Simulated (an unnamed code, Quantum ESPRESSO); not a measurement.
# Ir(111), 4 layers, one monolayer of F on fcc sites: capacitance across a vacuum gap, part 2 of 6

Aim: potential against charge for Ir(111), 4 layers, one monolayer of F on fcc sites facing a metal electrode, and the capacitance that follows.

Quantum ESPRESSO 7.5; plane-wave DFT, PBE, GBRV ultrasoft pseudopotentials; geometry by the unnamed code with PAW datasets.

So far. Step 2 (Geometry from the unnamed code): The relaxation lowers the energy by 368 meV an atom. Held were the atoms numbered 1 and 2; the forces quoted are those on the free ones.

**3. SCF with pw.x: charge -0.0192 e**

ESM with bc3 puts vacuum below and a metal electrode at the cell's upper end, z = c/2, which holds the counter charge and sets the zero of potential. tot_charge counts missing electrons, so a negative value adds electrons. The energies and forces that the log prints for charged cells are not used here.

Level of this step: plane-wave DFT, PBE, GBRV ultrasoft pseudopotentials (Quantum ESPRESSO 7.5).

File q0.in:

```
&control
  prefix = 'q0'
  outdir = './out'
  pseudo_dir = './pseudo'
  calculation = 'scf'
  tprnfor = .true.
/
&system
  ibrav = 0
  nat = 5
  ntyp = 2
  ecutwfc = 40
  ecutrho = 200
  occupations = 'smearing'
  smearing = 'mv'
  degauss = 0.02
  assume_isolated = 'esm'
  esm_bc = 'bc3'
  tot_charge = -0.0192
/
&electrons
  conv_thr = 1e-08
  mixing_beta = 0.4
  electron_maxstep = 120
  mixing_mode = 'local-TF'
/
ATOMIC_SPECIES
  Ir  192.2170  ir_pbe_v1.2.uspp.F.UPF
  F   18.9984  f_pbe_v1.4.uspp.F.UPF
CELL_PARAMETERS angstrom
  2.71529003979442 0.00000000000000 0.00000000000000
  1.35764501989721 2.35151015310483 0.00000000000000
  0.00000000000000 0.00000000000000 24.65107510110000
ATOMIC_POSITIONS crystal
  Ir  -0.000000000000 -0.000000000000 -0.111541438022
  Ir  0.333333333333 0.333333333333 -0.021605196922
  Ir  0.666666666667 0.666666666667 0.069671322101
  Ir  -0.000000000000 -0.000000000000 0.156091957217
  F   0.333333333333 0.333333333333 0.224745425619
K_POINTS automatic
  12 12 1 0 0 0
```

Started as:

```sh
> OMP_NUM_THREADS=1 mpirun -n 4 pw.x -nk 4 -in q0.in > q0.out
```

Log:

```text
Program PWSCF v.7.5 starts
[citation notice left out]

     Parallel version (MPI & OpenMP), running on       4 processor cores
     Number of MPI processes:                 4
     Threads/MPI process:                     1

     MPI processes distributed on     1 nodes
[...]
Current dimensions of program PWSCF are:
     Max number of different atomic species (ntypx) = 10
     Max number of k-points (npk) =  40000
     Max angular momentum in pseudopotentials (lmaxx) =  4
     Message from routine setup:
     using ibrav=0 with symmetry is DISCOURAGED, use correct ibrav instead

     K-points division:     npool     =       4
     Subspace diagonalization in iterative solution of the eigenvalue problem:
     a serial algorithm will be used

     G-vector sticks info
     --------------------
     sticks:   dense  smooth     PW     G-vecs:    dense   smooth      PW
     Sum         367     295     91                50819    36361    6797

     Using Slab Decomposition

     bravais-lattice index     =            0
     lattice parameter (alat)  =       5.1312  a.u.
     unit-cell volume          =    1062.1737 (a.u.)^3
     number of atoms/cell      =            5
     number of atomic types    =            2
     number of electrons       =        67.02
     number of Kohn-Sham states=           40
     kinetic-energy cutoff     =      40.0000  Ry
     charge density cutoff     =     200.0000  Ry
     scf convergence threshold =      1.0E-08
     mixing beta               =       0.4000
     number of iterations used =            8  local-TF  mixing
     Exchange-correlation=  SLA  PW   PBX  PBC
                           (   1   4   3   4   0   0   0)

     Effective Screening Medium Method
     =================================
     Boundary Conditions: Vacuum-Slab-Metal
     total charge in unit cell        =  -0.0192
     grid points for fit at edges     =        4

     celldm(1)=   5.131155  celldm(2)=   0.000000  celldm(3)=   0.000000
     celldm(4)=   0.000000  celldm(5)=   0.000000  celldm(6)=   0.000000

     crystal axes: (cart. coord. in units of alat)
               a(1) = (   1.000000   0.000000   0.000000 )
               a(2) = (   0.500000   0.866025   0.000000 )
               a(3) = (   0.000000   0.000000   9.078616 )

     reciprocal axes: (cart. coord. in units 2 pi/alat)
               b(1) = (  1.000000 -0.577350  0.000000 )
               b(2) = (  0.000000  1.154701  0.000000 )
               b(3) = (  0.000000  0.000000  0.110149 )

     PseudoPot. # 1 for Ir read from file:
     ./pseudo/ir_pbe_v1.2.uspp.F.UPF
     Pseudo is Ultrasoft + core correction, Zval = 15.0
     Generated by new atomic code, or converted to UPF format
     Using radial grid of  983 points,  7 beta functions with:
                l(1) =   0
                l(2) =   0
                l(3) =   1
                l(4) =   1
                l(5) =   1
                l(6) =   2
                l(7) =   2
     Q(r) pseudized with  8 coefficients,  rinner =    1.400   1.400   1.400
                                                       1.400   1.400

     PseudoPot. # 2 for F  read from file:
     ./pseudo/f_pbe_v1.4.uspp.F.UPF
     Pseudo is Ultrasoft, Zval =  7.0
     Generated by new atomic code, or converted to UPF format
     Using radial grid of  799 points,  4 beta functions with:
                l(1) =   0
                l(2) =   0
                l(3) =   1
                l(4) =   1
     Q(r) pseudized with  8 coefficients,  rinner =    0.950   0.950   0.950

     atomic species   valence    mass     pseudopotential
     Ir               15.00   192.21700     Ir( 1.00)
     F                 7.00    18.99840     F ( 1.00)

      6 Sym. Ops. (no inversion) found

   Cartesian axes

     site n.     atom                  positions (alat units)
         1        Ir     tau(   1) = (  -0.0000000  -0.0000000  -1.0126419  )
         2        Ir     tau(   2) = (   0.5000000   0.2886751  -0.1961453  )
         3        Ir     tau(   3) = (   1.0000000   0.5773503   0.6325192  )
         4        Ir     tau(   4) = (   0.0000000   0.0000000   1.4170989  )
         5        F      tau(   5) = (   0.5000000   0.2886751   2.0403774  )

     number of k points=    19  Marzari-Vanderbilt smearing, width (Ry)=  0.0200
                       cart. coord. in units 2pi/alat
        k(    1) = (   0.0000000   0.0000000   0.0000000), wk =   0.0138889
        k(    2) = (   0.0000000   0.0962250   0.0000000), wk =   0.0833333
        k(    3) = (   0.0000000   0.1924501   0.0000000), wk =   0.0833333
        k(    4) = (   0.0000000   0.2886751   0.0000000), wk =   0.0833333
        k(    5) = (   0.0000000   0.3849002   0.0000000), wk =   0.0833333
        k(    6) = (   0.0000000   0.4811252   0.0000000), wk =   0.0833333
        k(    7) = (   0.0000000  -0.5773503   0.0000000), wk =   0.0416667
        k(    8) = (   0.0833333   0.1443376   0.0000000), wk =   0.0833333
        k(    9) = (   0.0833333   0.2405626   0.0000000), wk =   0.1666667
        k(   10) = (   0.0833333   0.3367877   0.0000000), wk =   0.1666667
[...]
k(   19) = (   0.3333333  -0.5773503   0.0000000), wk =   0.0277778

     Dense  grid:    50819 G-vectors     FFT dimensions: (  24,  24, 216)

     Smooth grid:    36361 G-vectors     FFT dimensions: (  24,  24, 192)

     Initial potential from superposition of free atoms

     starting charge      64.9999, renormalised to      67.0192

     negative rho (up, down):  1.506E+00 0.000E+00
     Starting wfcs are   52 randomized atomic wfcs

     Self-consistent Calculation

     iteration #  1     ecut=    40.00 Ry     beta= 0.40
     Davidson diagonalization with overlap
     c_bands:  2 eigenvalues not converged
     c_bands:  4 eigenvalues not converged
     c_bands:  5 eigenvalues not converged
     c_bands:  4 eigenvalues not converged
     ethr =  1.00E-02,  avg # of iterations = 16.8

     negative rho (up, down):  1.465E+00 0.000E+00

     total energy              =    -761.81446562 Ry
     estimated scf accuracy    <     572.53932879 Ry

     iteration #  2     ecut=    40.00 Ry     beta= 0.40
[...]
negative rho (up, down):  1.342E+00 0.000E+00

[...]
total energy              =    -775.12804240 Ry
[...]
total energy              =    -775.50698127 Ry
     estimated scf accuracy    <       0.12637418 Ry

     iteration #  9     ecut=    40.00 Ry     beta= 0.40
[...]
negative rho (up, down):  1.301E+00 0.000E+00

[...]
total energy              =    -775.50552006 Ry
     estimated scf accuracy    <       0.47958228 Ry

     iteration # 10     ecut=    40.00 Ry     beta= 0.40
[...]
negative rho (up, down):  1.310E+00 0.000E+00

[...]
total energy              =    -775.58040759 Ry
     estimated scf accuracy    <       2.77526170 Ry

     iteration # 11     ecut=    40.00 Ry     beta= 0.40
[...]
negative rho (up, down):  1.296E+00 0.000E+00

[...]
total energy              =    -775.58306639 Ry
     estimated scf accuracy    <       1.50002435 Ry

     iteration # 12     ecut=    40.00 Ry     beta= 0.40
[...]
negative rho (up, down):  1.296E+00 0.000E+00

[...]
total energy              =    -775.55489288 Ry
     estimated scf accuracy    <       1.98074595 Ry

     iteration # 13     ecut=    40.00 Ry     beta= 0.40
[...]
negative rho (up, down):  1.262E+00 0.000E+00

[...]
total energy              =    -775.55137365 Ry
     estimated scf accuracy    <       0.21760718 Ry

     iteration # 14     ecut=    40.00 Ry     beta= 0.40
[...]
negative rho (up, down):  1.285E+00 0.000E+00

[...]
total energy              =    -775.56859407 Ry
     estimated scf accuracy    <       0.05896656 Ry

[...]
iteration # 34     ecut=    40.00 Ry     beta= 0.40
[...]
negative rho (up, down):  1.271E+00 0.000E+00

[...]
total energy              =    -775.56552296 Ry
     estimated scf accuracy    <       0.00000314 Ry

     iteration # 35     ecut=    40.00 Ry     beta= 0.40
[...]
negative rho (up, down):  1.271E+00 0.000E+00

[...]
total energy              =    -775.56519501 Ry
     estimated scf accuracy    <       0.00002333 Ry

     iteration # 36     ecut=    40.00 Ry     beta= 0.40
[...]
negative rho (up, down):  1.271E+00 0.000E+00

[...]
total energy              =    -775.56517034 Ry
     estimated scf accuracy    <       0.00000129 Ry

     iteration # 37     ecut=    40.00 Ry     beta= 0.40
[...]
negative rho (up, down):  1.271E+00 0.000E+00

[...]
total energy              =    -775.56520531 Ry
     estimated scf accuracy    <       0.00000021 Ry

     iteration # 38     ecut=    40.00 Ry     beta= 0.40
[...]
negative rho (up, down):  1.271E+00 0.000E+00

[...]
total energy              =    -775.56523672 Ry
     estimated scf accuracy    <       0.00000006 Ry

     iteration # 39     ecut=    40.00 Ry     beta= 0.40
[...]
negative rho (up, down):  1.271E+00 0.000E+00

[...]
total energy              =    -775.56525486 Ry
     estimated scf accuracy    <       0.00000002 Ry

     iteration # 40     ecut=    40.00 Ry     beta= 0.40
[...]
negative rho (up, down):  1.271E+00 0.000E+00

[...]
total energy              =    -775.56525553 Ry
     estimated scf accuracy    <       0.00000008 Ry

     iteration # 41     ecut=    40.00 Ry     beta= 0.40
[...]
negative rho (up, down):  1.271E+00 0.000E+00

[...]
End of self-consistent calculation

          k = 0.0000 0.0000 0.0000 (  4485 PWs)   bands (ev):

   -54.8926 -54.3815 -54.2691 -54.2691 -54.2095 -54.0345 -54.0345 -53.9616
   -53.9616 -53.6549 -53.5384 -53.5384 -27.6849 -15.1476 -13.7901 -12.9287
   -12.3402  -9.1673  -8.7733  -8.7733  -8.6252  -8.5961  -8.5961  -8.4797
    -8.1987  -8.1987  -7.6200  -7.6200  -7.4818  -7.0264  -7.0264  -6.0157
    -6.0157  -5.5615  -5.5615  -4.8365  -4.6134  -4.6134  -3.9310  -3.9310

          k = 0.0000 0.0962 0.0000 (  4501 PWs)   bands (ev):

   -54.8810 -54.3978 -54.2882 -54.2799 -54.2139 -54.0723 -54.0438 -54.0029
   -53.9715 -53.6518 -53.5777 -53.5480 -27.6487 -14.8827 -13.5346 -12.6727
   -12.0743  -9.4679  -8.9826  -8.8318  -8.6509  -8.5945  -8.5095  -8.3983
    -8.1886  -8.0061  -7.8930  -7.7000  -7.4489  -7.0807  -7.0563  -6.1347
    -6.0864  -5.7549  -5.5419  -5.3544  -4.5943  -4.2919  -3.9076  -3.0598

          k = 0.0000 0.1925 0.0000 (  4491 PWs)   bands (ev):

   -54.8497 -54.4807 -54.3093 -54.3036 -54.2368 -54.1685 -54.1053 -54.0691
   -53.9983 -53.6876 -53.6410 -53.5741 -27.5489 -14.1544 -12.8696 -12.0171
   -11.3966 -10.0043  -9.4823  -9.3465  -9.0810  -8.5926  -8.4413  -8.3081
    -8.1022  -7.8397  -7.8384  -7.5761  -7.3601  -7.1659  -6.7728  -6.6075
    -6.1810  -6.0780  -5.4970  -5.1799  -4.5584  -3.8518  -3.7001  -1.8143

          k = 0.0000 0.2887 0.0000 (  4539 PWs)   bands (ev):

   -54.8114 -54.6208 -54.3491 -54.3415 -54.3045 -54.2710 -54.1844 -54.1036
   -54.0347 -53.8261 -53.6344 -53.6097 -27.4106 -13.2090 -12.1900 -11.5044
   -10.8202 -10.5927 -10.0097  -9.6576  -9.3354  -8.8693  -8.4440  -8.3413
    -8.1947  -7.9553  -7.6212  -7.4153  -7.0096  -6.5763  -6.5356  -6.0520
    -6.0517  -5.5658  -5.2126  -4.8415  -4.5293  -3.7882  -2.9946  -0.7633

          k = 0.0000 0.3849 0.0000 (  4541 PWs)   bands (ev):

   -54.7956 -54.7575 -54.4615 -54.4097 -54.3886 -54.2875 -54.2120 -54.1380
   -54.0708 -53.9528 -53.6451 -53.6280 -27.2696 -12.5444 -12.0250 -11.5940
   -11.2303 -10.8357 -10.4262  -9.6527  -9.2148  -8.6287  -8.6227  -8.5314
    -8.2573  -7.7443  -7.3652  -6.7287  -6.6647  -5.6402  -5.4902  -5.3311
    -5.0704  -4.6797  -4.5461  -4.4121  -4.3144  -3.7110  -2.3427   0.0492

          k = 0.0000 0.4811 0.0000 (  4565 PWs)   bands (ev):

   -54.8759 -54.7910 -54.5602 -54.4550 -54.4174 -54.3052 -54.2343 -54.1632
   -54.0971 -54.0265 -53.6709 -53.6239 -27.1644 -12.4032 -12.2288 -11.7528
   -11.6093 -11.0591 -10.7307  -9.8159  -9.1943  -8.7990  -8.7115  -8.4581
    -7.8677  -7.6623  -6.7312  -6.6524  -5.3433  -5.0772  -4.2607  -4.1936
    -4.1014  -4.0143  -3.8643  -3.6405  -3.3854  -3.3722  -1.6835   0.7112

[...]
the Fermi energy is    -4.6453 ev

!    total energy              =    -775.56524929 Ry
     estimated scf accuracy    <          1.8E-09 Ry
     smearing contrib. (-TS)   =      -0.00004628 Ry
     internal energy E=F+TS    =    -775.56520301 Ry

     The total energy is F=E-TS. E is the sum of the following terms:
     one-electron contribution =  -89931.13853646 Ry
     hartree contribution      =   44959.89566327 Ry
     xc contribution           =    -210.80301711 Ry
     ewald contribution        =   44406.48068729 Ry

     convergence has been achieved in  41 iterations

     negative rho (up, down):  1.271E+00 0.000E+00

     Forces acting on atoms (cartesian axes, Ry/au):

     atom    1 type  1   force =     0.00000000    0.00000000    0.00554649
     atom    2 type  1   force =     0.00000000    0.00000000   -0.00579432
     atom    3 type  1   force =     0.00000000    0.00000000    0.00089622
     atom    4 type  1   force =    -0.00000000   -0.00000000   -0.00537097
     atom    5 type  2   force =     0.00000000    0.00000000    0.00489144

     Total force =     0.010859     Total SCF correction =     0.000380

[...]
=------------------------------------------------------------------------------=
   JOB DONE.
=------------------------------------------------------------------------------=
[...]
```

Read from the output:

| Quantity | Value |
| --- | --- |
| Fermi energy | -4.645 eV |
| vacuum line at the lower end of the cell, over the Fermi level | 5.574 eV |
| slope of the potential above | -0.5436 eV/Å |
| vacuum line at the upper end of the cell, over the Fermi level | 4.645 eV |

The potential energy, planar mean oscillates, so the rows of the table below give means over windows of 2.17 Å about each position, cut where the curve ends. Its maxima inside the range that stand out by 2 % of the span (Å: eV): -1.6: -1.68, 0.6: -1.64, 2.7: -2.83, 5.0: -0.798, 6.8: 7.48. Its minima: -2.7: -26.8, -0.6: -27.1, 1.7: -27.3, 3.9: -27.2, 5.5: -5.66.

Electrostatic potential energy of an electron; zero at the Fermi level. Potential energy, planar mean against z; means over each step:

```tsv
z (Å)	potential energy, planar mean (eV)
-11.25	5.57
-9.08	5.57
-6.91	5.57
-4.74	4.38
-2.57	-13.8
-0.40	-14.3
1.77	-14.7
3.94	-14.4
6.11	2.56
8.29	6.84
10.45	5.66
```

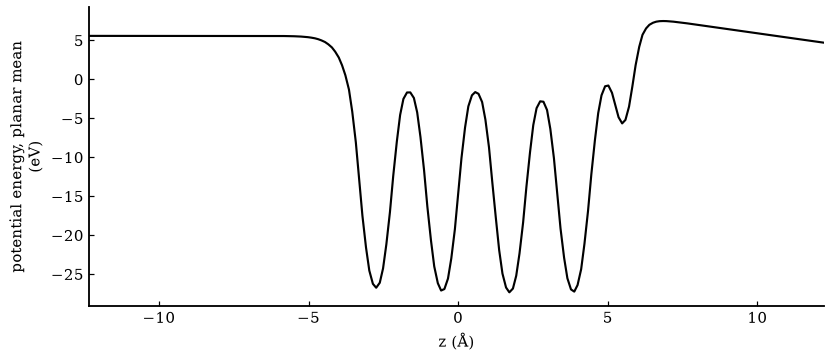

Potential energy, planar mean against z.

The run needed 41 iterations to bring the estimated error under 1e-08 Ry.

Inside the slab this potential holds the local part of the pseudopotentials, which can be repulsive at the nuclei; only its value in the vacuum has a meaning of its own.

Gauss's law asks for a slope of 180.95 q/A = -0.544 eV/Å in the gap; the run gives -0.544.

[end of part 2 of 6]

[Logs are printed without paths, hosts, clocks, repeated set-up lines and the standing remarks that a program may print on its own settings, such as how far it seeks lower states.]

[Hosts, paths, dates, database ids (printed as entryN), source tags and the programs' standing remarks are cut or masked in the printed files.]

[Maps of the electrostatic potential energy from the unnamed code leave out the sawtooth potential of an applied field or a dipole correction, so their vacuum need not be flat; planar profiles and work functions include it.]
